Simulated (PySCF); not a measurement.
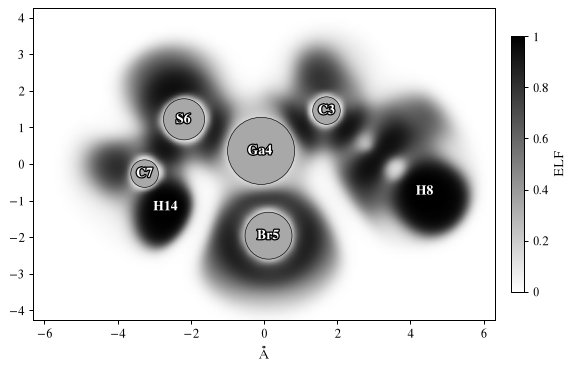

C4H8BrGaS (SMILES C=C[CH2][Ga]([Br])[S]C). ELF on the plane of atoms C3, Ga4 and S6. Grey discs cover the atomic cores.

Geometry: GFN2-xTB.

Computed with PySCF 2.14.0, PBE0/def2-SVPD, SCF density, gas phase.

Input file:

```
{"job": {"kind": "uv", "xc": "PBE0", "basis": "def2-SVPD", "nstates": 8, "ntriplets": 3}, "charge": 0, "multiplicity": 1}
C     -3.095473     0.676426    -0.318690
C     -2.421429    -0.329353     0.225209
C     -1.366623    -0.162344     1.248038
Ga     0.497138    -0.070856     0.288439
Br     0.477006     0.425308    -1.984634
S      2.526777    -0.392594     1.267399
C      3.712607    -0.220906    -0.122193
H     -3.851906     0.513443    -1.066183
H     -2.920596     1.699609    -0.023109
H     -2.616368    -1.346648    -0.098171
H     -1.477559     0.775360     1.802105
H     -1.322387    -0.995956     1.954472
H      4.512016     0.428276     0.222183
H      3.235780     0.213784    -1.001593
H      4.106603    -1.205560    -0.357634
```

Run with:

```sh
OMP_NUM_THREADS=1 python probes_run.py task.json out
```

**Read the bonding off the picture.**

- Atoms in the plane: C, Ga, Br, S and H.
- C–S (1.83 Å): the ELF peaks at about 0.90 between the atoms; localised, covalent bonding.
- C–Ga (2.10 Å): the ELF peaks at about 0.90 in the valence shell of C, 0.8 Å from its nucleus, and is about 0.65 at the midpoint.
- Ga–S (2.28 Å): the ELF peaks at about 0.85 in the valence shell of S, 0.9 Å from its nucleus, and is about 0.70 at the midpoint.
- Ga–Br (2.33 Å): the ELF peaks at about 0.75 in the valence shell of Br, 1.0 Å from its nucleus, and is about 0.65 at the midpoint.
- C–H (1.09 Å): the ELF climbs to about 1 towards the hydrogen, as it does in any bond to H (a covalent bond by its length).
- The ELF also peaks beside Br5 and S6, away from the bonds: lone-pair regions.

The TDDFT PBE0/def2-SVPD run behind this (15 atoms in its input) took 2.2 min (wall time) on one thread of Arm Neoverse N1, with a peak memory of 1 GiB. The host was shared, so the time is rough.
